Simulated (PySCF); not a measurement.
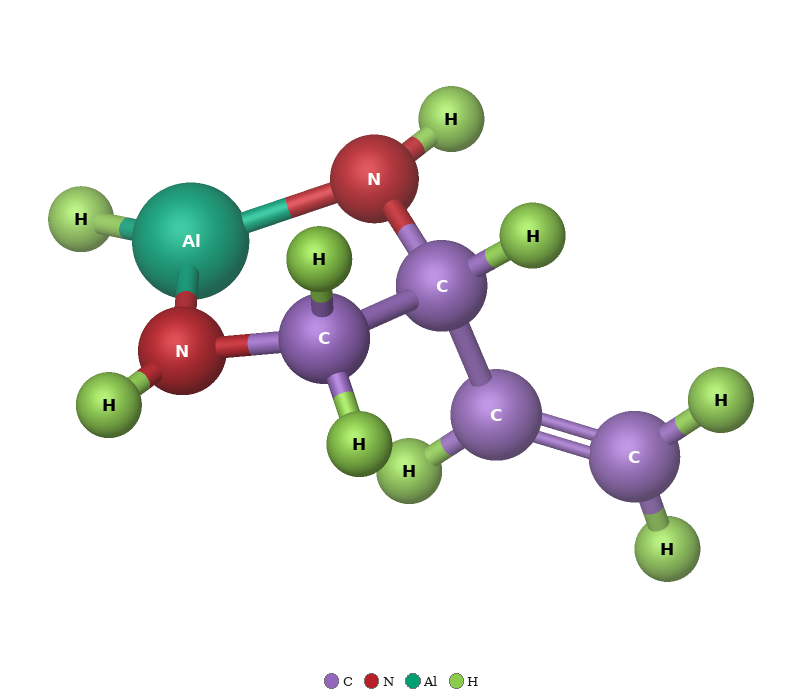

The geometry was computed by an optimisation with GFN2-xTB. No frequency run is at hand to confirm it as a minimum. Method: CAM-B3LYP/def2-SVPD, gas phase (PySCF 2.14.0). Excitations: vertical, linear response.

What does the calculation give?

The species is C₄H₉AlN₂ (`C=C[C@@H]1C[NH][AlH][NH]1`).
- dipole moment: 0.38 D
- HOMO energy (Kohn–Sham orbital): −7.53 eV
- LUMO energy (Kohn–Sham orbital): 0.70 eV
- HOMO–LUMO gap: 8.23 eV
- mean static polarisability: 85.9 bohr³
- lowest vertical singlet excitation: 5.29 eV
- its oscillator strength: 0.019
- brightest of the 8 lowest singlets: 6.29 eV
- its oscillator strength: 0.09

The geometry is semi-empirical. Around Al such bond lengths and angles can be off by a tenth of an ångström or more and by several degrees, and values that hang on the shape move with them.

Timing: the TDDFT CAM-B3LYP/def2-SVPD run behind this (16 atoms in its input) took 78 s on one thread of Arm Neoverse N1, with a peak memory of 0.99 GiB. The host was shared, so the time is rough.
